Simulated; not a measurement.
```cif
data_structure
_symmetry_space_group_name_H-M 'P 1'
_symmetry_Int_Tables_number 1
_cell_length_a 4.1849
_cell_length_b 4.1849
_cell_length_c 4.1849
_cell_angle_alpha 90.000
_cell_angle_beta 90.000
_cell_angle_gamma 90.000
_cell_volume 73.29
loop_
_atom_site_label
_atom_site_type_symbol
_atom_site_fract_x
_atom_site_fract_y
_atom_site_fract_z
_atom_site_occupancy
Gd1 Gd 0.00000 0.00000 0.00000 1
Mn1 Mn 0.00000 0.50000 0.50000 1
Mn2 Mn 0.50000 0.50000 0.00000 1
Mn3 Mn 0.50000 0.00000 0.50000 1
```

Space group Pm-3m; started from the AuCu3 prototype, which need not be the ambient phase; changed on purpose from its base cell (volume × 1.040); computed pressure about −3 GPa in this cell; Hubbard U of 6 eV on Gd f only; spin-polarised.

Theory: DFT PBE+U, scalar-relativistic, plane waves, PAW.

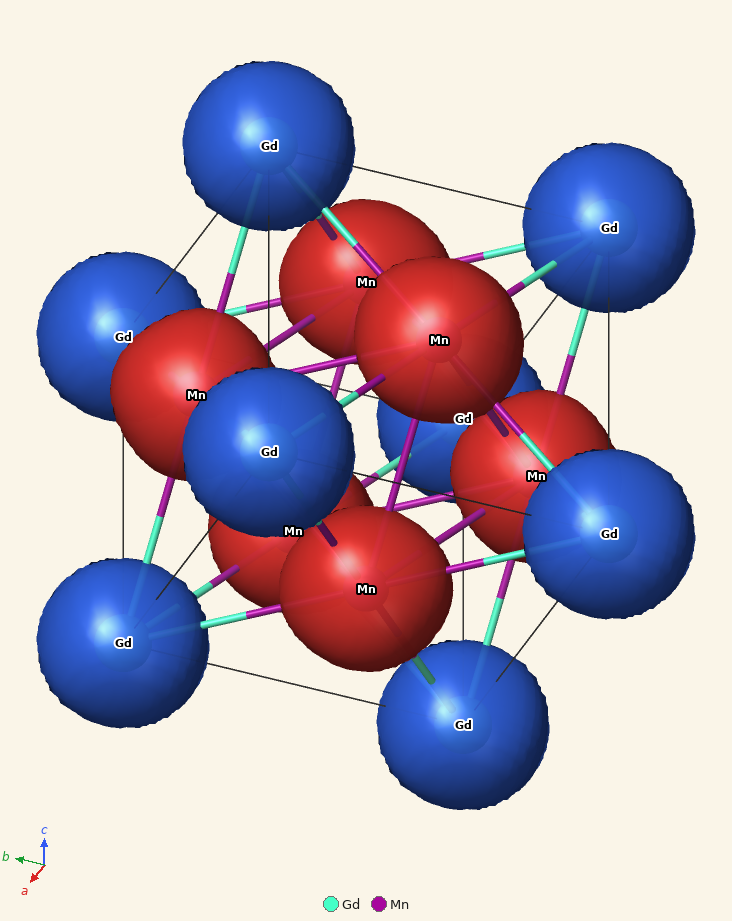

GdMn3. Isosurfaces of the spin density (up minus down) at +0.15 (blue) and −0.15 e/Å³ (red), seen at an oblique angle. Sticks mark near contacts.

The density is the valence pseudo-density of a PAW calculation; it isn't the true density close to the nuclei.

Q: Where is the spin, and how is it ordered?

A: The largest spin moments sit on Gd: +7.3 μB; Mn: −3.4 μB (×3) in one cell of 4 atoms: ferrimagnetic (opposed moments on unlike sites) in this solution. The cell of the calculation (4 atoms) carries 2.8 μB of net spin moment.

Timing: the PBE+U single point behind this (4 atoms in its input) took 13 s of wall time on 2 threads of Arm Neoverse V2, with a peak memory of 0.55 GiB. The command was `dft run input.yaml --threads 2 --pin off --max-ram 2662MiB --backend cpu --events-out ev --progress --plain --runs-dir out`. The host was shared, and the program was a development build.
